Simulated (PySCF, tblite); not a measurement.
**C₄H₈OS₂: a rotation path, then NMR shifts on frames**

Aim: move C₄H₈OS₂ (`COC(=S)CSC`) away from its starting geometry and see how NMR shifts follow the geometry.

Computed with tblite 0.8.0 and PySCF 2.14.0, with density-fitted response routines of our own, on a single molecule in the gas phase. Atoms count from 0, in the outputs and in this text.

### 1 Starting geometry

15 atoms, charge 0, multiplicity 1; geometry from: GFN2-xTB.

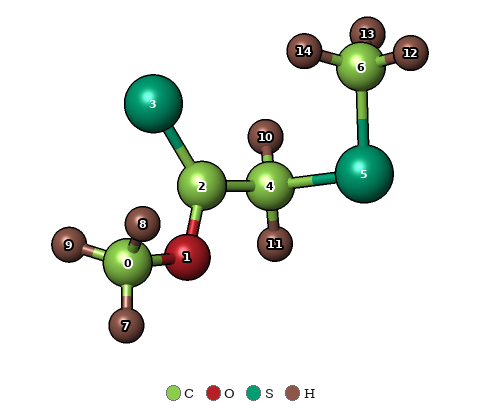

As it starts; carbon green, oxygen red, sulfur teal, hydrogen brown, atoms numbered.

### 2 A band between two rotamers with GFN2-xTB

The job: settings as JSON, then the geometry in Å.

```
{"job": {"kind": "neb", "xc": "GFN2-xTB", "basis": "xTB", "atoms": [1, 2, 4, 5], "turn": 120}, "charge": 0, "multiplicity": 1}
C     -2.630796     0.178202     0.684469
O     -1.679424    -0.295548    -0.247773
C     -0.558100     0.390039    -0.394471
S     -0.221693     1.782984     0.393305
C      0.409832    -0.258479    -1.320316
S      1.400483    -1.479490    -0.369190
C      2.558606    -0.356663     0.457303
H     -3.450625    -0.535419     0.671361
H     -2.190527     0.238927     1.683140
H     -2.982598     1.172690     0.397475
H      1.095059     0.463339    -1.758822
H     -0.107362    -0.834520    -2.085825
H      3.130717    -0.959146     1.154320
H      3.217628     0.091985    -0.280643
H      2.004384     0.409089     0.993757
```

Level: GFN2-xTB climbing-image nudged elastic band, gas phase.

On the command line:

```
> OMP_NUM_THREADS=1 python probes_run.py task.json out
```

One launch serves the whole session: the jobs run in the order shown.

Standard output:

```text
image   E - E0 / eV
  0      -0.0000
  1       0.0246
  2       0.0616
  3       0.0874
  4       0.1051
  5       0.1151
  6       0.1059
  7       0.0729
  8       0.0518
```

The final band, with the dihedral O1–C2–C4–S5:

```csv
image,dihedral (°),energy (eV),energy (kcal/mol)
0,-85,0.000,0.0
1,-67,0.025,0.6
2,-46,0.062,1.4
3,-25,0.087,2.0
4,-4,0.105,2.4
5,18,0.115,2.7
6,41,0.106,2.4
7,63,0.073,1.7
8,82,0.052,1.2
```

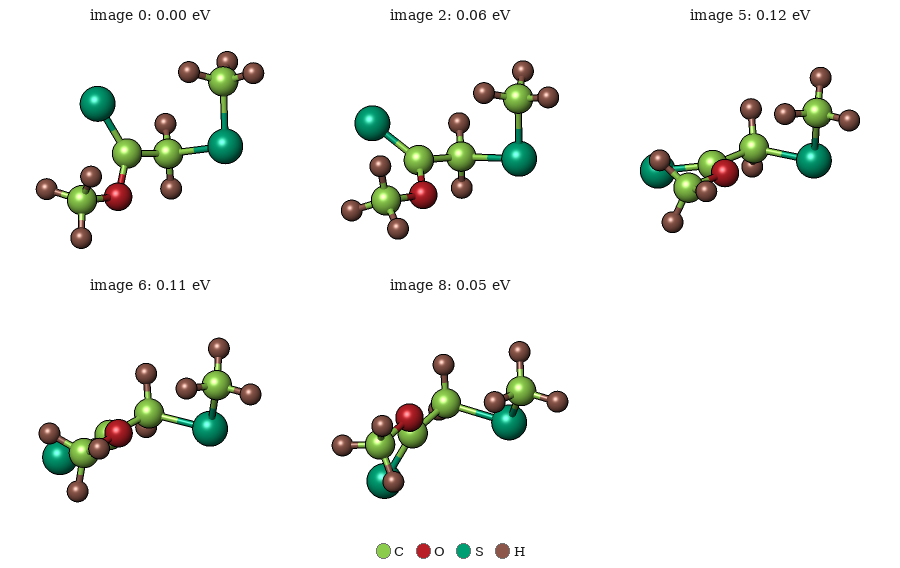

Images along the band.

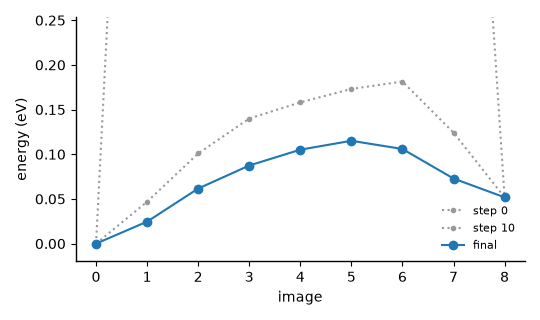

Energy along the band, early and final.

### 3 Nuclear shieldings: image 0, PBE0/pcSseg-1

The job: settings as JSON, then the geometry in Å.

```
{"job": {"kind": "nmr", "xc": "PBE0", "basis": "pcSseg-1", "pop": false}, "charge": 0, "multiplicity": 1}
C     -2.630800     0.178200     0.684500
O     -1.679400    -0.295500    -0.247800
C     -0.558100     0.390000    -0.394500
S     -0.221700     1.783000     0.393300
C      0.409800    -0.258500    -1.320300
S      1.400500    -1.479500    -0.369200
C      2.558600    -0.356700     0.457300
H     -3.450600    -0.535400     0.671400
H     -2.190500     0.238900     1.683100
H     -2.982600     1.172700     0.397500
H      1.095100     0.463300    -1.758800
H     -0.107400    -0.834500    -2.085800
H      3.130700    -0.959100     1.154300
H      3.217600     0.092000    -0.280600
H      2.004400     0.409100     0.993800
```

With the program's defaults for keys left out, this is: GIAO PBE0/pcSseg-1 NMR shielding, non-relativistic, gas phase.

Standard output:

```text
coarse grid: 13640 points
cycle   1  E = -1028.1012408159  dE =  8.575e-01  |g| = 5.194e-01  |ddm| = 3.516e+00
cycle   2  E = -1028.0271077912  dE =  7.413e-02  |g| = 7.996e-01  |ddm| = 1.054e+00
cycle   3  E = -1028.1596549909  dE = -1.325e-01  |g| = 1.084e-01  |ddm| = 6.794e-01
cycle   4  E = -1028.1618327263  dE = -2.178e-03  |g| = 6.178e-02  |ddm| = 1.696e-01
cycle   5  E = -1028.1626974494  dE = -8.647e-04  |g| = 1.906e-02  |ddm| = 7.115e-02
cycle   6  E = -1028.1627723233  dE = -7.487e-05  |g| = 3.814e-03  |ddm| = 1.990e-02
cycle   7  E = -1028.1627754520  dE = -3.129e-06  |g| = 1.370e-03  |ddm| = 4.881e-03
final grid: 122512 points
cycle   8  E = -1028.2201618334  dE = -1.979e-05  |g| = 1.345e-02  |ddm| = 2.953e-02
cycle   9  E = -1028.2201176093  dE =  4.422e-05  |g| = 1.986e-02  |ddm| = 2.298e-02
cycle  10  E = -1028.2201982829  dE = -8.067e-05  |g| = 2.037e-03  |ddm| = 1.474e-02
cycle  11  E = -1028.2201992209  dE = -9.379e-07  |g| = 2.308e-04  |ddm| = 1.744e-03
cycle  12  E = -1028.2201992291  dE = -8.228e-09  |g| = 1.445e-04  |ddm| = 3.549e-04
cycle  13  E = -1028.2201992339  dE = -4.788e-09  |g| = 5.820e-05  |ddm| = 2.068e-04
cycle  14  E = -1028.2201992347  dE = -8.527e-10  |g| = 1.104e-05  |ddm| = 6.567e-05
converged SCF energy = -1028.2201992347

GIAO shielding tensors (ppm)
atom      isotropic    diamagn.    paramagn.     s11        s22        s33       span
  0 C      125.866     244.130    -118.264     97.550    111.396    168.653     71.103
  1 O       75.641     399.239    -323.597   -187.732    150.226    264.430    452.162
  2 C      -39.066     258.083    -297.149   -196.156     -9.627     88.585    284.742
  3 S       62.952    1059.488    -996.536   -496.317     40.064    645.108   1141.425
  4 C      137.545     250.063    -112.518    122.255    136.413    153.968     31.714
  5 S      507.686    1056.116    -548.430    359.875    449.371    713.812    353.937
  6 C      166.100     250.828     -84.728    148.824    163.682    185.795     36.971
  7 H       27.478      27.674      -0.195     23.680     26.139     32.617      8.937
  8 H       27.564      29.012      -1.447     23.761     25.786     33.146      9.385
  9 H       27.500      28.319      -0.819     23.575     25.319     33.606     10.031
 10 H       28.489      30.962      -2.473     24.348     27.899     33.221      8.873
 11 H       28.163      30.363      -2.200     23.573     27.132     33.784     10.211
 12 H       29.906      28.928       0.979     24.846     26.682     38.190     13.344
 13 H       29.732      29.267       0.466     24.640     26.843     37.713     13.074
 14 H       28.748      30.938      -2.190     22.262     29.732     34.250     11.988
```

Run time: 19 s. Hardware: 1 thread of AMD EPYC 7B13, shared host; peak memory 0.79 GiB.

The references, computed at this level on geometries of the same kind, shield at (ppm): 1H TMS 31.72, 13C TMS 186.9, 17O H2O 336.1, 33S CS2 504. Their shielding less the atom's gives the shift. The references are single molecules in the gas phase, so shifts against H2O, NH3, PH3, H3PO4 or CFCl3 are not on the usual liquid scales and can be off by tens of ppm. Each atom is listed at this fixed geometry, with no averaging over motion; a spectrum would average atoms that exchange fast.

```csv
atoms,environment,σ (ppm),δ (ppm)
C2,thiocarbonyl carbon,-39.1,226.0
C0,methyl carbon bonded to O,125.9,61.1
C4,sp3 CH2 bonded to S,137.5,49.4
C6,methyl carbon bonded to S,166.1,20.8
H7,hydrogen on a methyl carbon bonded to O,27.48,4.24
H9,hydrogen on a methyl carbon bonded to O,27.50,4.22
H8,hydrogen on a methyl carbon bonded to O,27.56,4.15
H11,hydrogen on an sp3 CH2 bonded to S,28.16,3.55
H10,hydrogen on an sp3 CH2 bonded to S,28.49,3.23
H14,hydrogen on a methyl carbon bonded to S,28.75,2.97
H13,hydrogen on a methyl carbon bonded to S,29.73,1.98
H12,hydrogen on a methyl carbon bonded to S,29.91,1.81
O1,oxygen bound to a thiocarbonyl carbon,75.6,260.4
S3,thione sulfur,63,441
S5,sulfide sulfur,508,-4
```

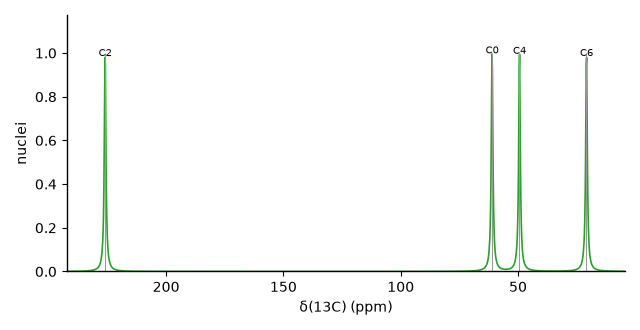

13C lines at the computed shifts, without couplings. Lines are broadened to a width of 0.82 ppm (Lorentzian).

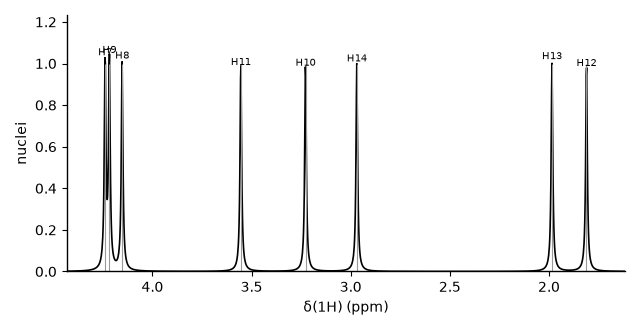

1H lines at the computed shifts, without couplings. Lines are broadened to a width of 0.01 ppm (Lorentzian).

### 4 NMR shieldings: image 2, PBE0/pcSseg-1

The job: settings as JSON, then the geometry in Å.

```
{"job": {"kind": "nmr", "xc": "PBE0", "basis": "pcSseg-1", "pop": false}, "charge": 0, "multiplicity": 1}
C     -2.368000     0.118200     0.861500
O     -1.364700    -0.352800    -0.014700
C     -0.570900     0.530400    -0.589300
S     -0.687300     2.146500    -0.392500
C      0.482400    -0.083300    -1.455500
S      1.316200    -1.481400    -0.627700
C      2.303000    -0.552500     0.580500
H     -2.846800    -0.764500     1.278300
H     -1.924200     0.725900     1.654200
H     -3.091500     0.732000     0.319900
H      1.222200     0.663800    -1.738600
H      0.033000    -0.511400    -2.353200
H      2.729300    -1.284800     1.259400
H      3.094700    -0.014200     0.067400
H      1.668000     0.136100     1.128500
```

Method: GIAO PBE0/pcSseg-1 NMR shielding, non-relativistic, gas phase.

Standard output:

```text
coarse grid: 13640 points
cycle   1  E = -1028.0970725538  dE =  8.604e-01  |g| = 5.253e-01  |ddm| = 3.527e+00
cycle   2  E = -1028.0212241104  dE =  7.585e-02  |g| = 8.125e-01  |ddm| = 1.102e+00
cycle   3  E = -1028.1575198716  dE = -1.363e-01  |g| = 1.070e-01  |ddm| = 7.018e-01
cycle   4  E = -1028.1596118069  dE = -2.092e-03  |g| = 6.164e-02  |ddm| = 1.683e-01
cycle   5  E = -1028.1604711875  dE = -8.594e-04  |g| = 1.988e-02  |ddm| = 7.289e-02
cycle   6  E = -1028.1605529225  dE = -8.174e-05  |g| = 3.984e-03  |ddm| = 2.086e-02
cycle   7  E = -1028.1605563371  dE = -3.415e-06  |g| = 1.426e-03  |ddm| = 5.022e-03
final grid: 122512 points
cycle   8  E = -1028.2177742743  dE = -2.035e-05  |g| = 1.356e-02  |ddm| = 2.814e-02
cycle   9  E = -1028.2177288217  dE =  4.545e-05  |g| = 2.003e-02  |ddm| = 2.386e-02
cycle  10  E = -1028.2178113326  dE = -8.251e-05  |g| = 2.118e-03  |ddm| = 1.559e-02
cycle  11  E = -1028.2178123538  dE = -1.021e-06  |g| = 2.651e-04  |ddm| = 1.869e-03
cycle  12  E = -1028.2178123647  dE = -1.082e-08  |g| = 1.627e-04  |ddm| = 4.004e-04
cycle  13  E = -1028.2178123708  dE = -6.157e-09  |g| = 6.022e-05  |ddm| = 2.251e-04
cycle  14  E = -1028.2178123717  dE = -8.915e-10  |g| = 1.118e-05  |ddm| = 6.716e-05
converged SCF energy = -1028.2178123717

GIAO shielding tensors (ppm)
atom      isotropic    diamagn.    paramagn.     s11        s22        s33       span
  0 C      125.806     243.848    -118.042     97.782    110.947    168.689     70.906
  1 O       62.995     400.698    -337.702   -223.978    129.597    283.366    507.344
  2 C      -44.977     256.994    -301.971   -210.484    -11.542     87.097    297.581
  3 S       16.179    1058.518   -1042.339   -570.709    -35.302    654.547   1225.255
  4 C      134.722     250.238    -115.516    114.910    130.992    158.264     43.354
  5 S      512.297    1056.068    -543.771    353.141    443.758    739.993    386.853
  6 C      168.114     250.940     -82.825    151.745    166.692    185.906     34.161
  7 H       27.328      28.136      -0.808     23.479     26.255     32.251      8.772
  8 H       27.450      28.964      -1.514     23.938     25.453     32.960      9.023
  9 H       27.535      28.045      -0.510     23.600     25.162     33.844     10.244
 10 H       27.868      31.027      -3.158     22.295     28.624     32.686     10.391
 11 H       28.008      29.546      -1.538     23.940     26.843     33.242      9.301
 12 H       29.963      29.167       0.796     24.883     26.719     38.287     13.403
 13 H       29.542      29.332       0.210     24.629     26.802     37.194     12.565
 14 H       29.661      31.838      -2.177     23.818     30.426     34.738     10.919
```

Run time: 19 s. Hardware: 1 thread of AMD EPYC 7B13, shared host; peak memory 0.81 GiB.

Key values: δ C2 231.9, C0 61.1, C4 52.2, C6 18.8, H7 4.39, H8 4.27 ppm.

(Part 1 of 2 ends here.)
